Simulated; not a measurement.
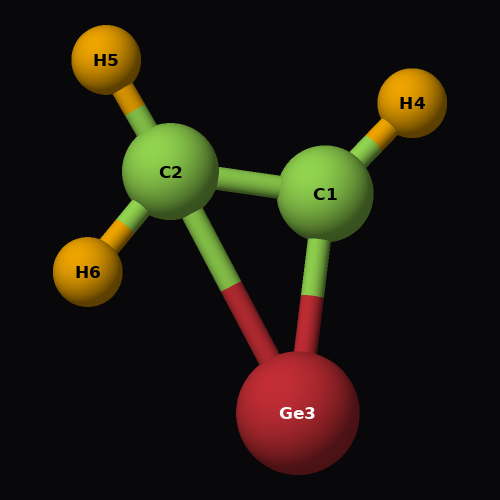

State: charge +1, singlet. The computed structure is the end point of a PBE-D4/def2-SVP optimisation. No frequency run is at hand to confirm it as a minimum.

Give the bond lengths.

| bond | length (Å) |
| --- | --- |
| C1–C2 | 1.358 |
| C1–Ge3 | 1.914 |
| C1–H4 | 1.100 |
| C2–Ge3 | 2.352 |
| C2–H5 | 1.109 |
| C2–H6 | 1.137 |

Cost: the run behind this (6 atoms in its input) took 29 s (wall time) on 2 threads of Intel Xeon 6975P-C. The host was shared with other jobs. The program was a development build.
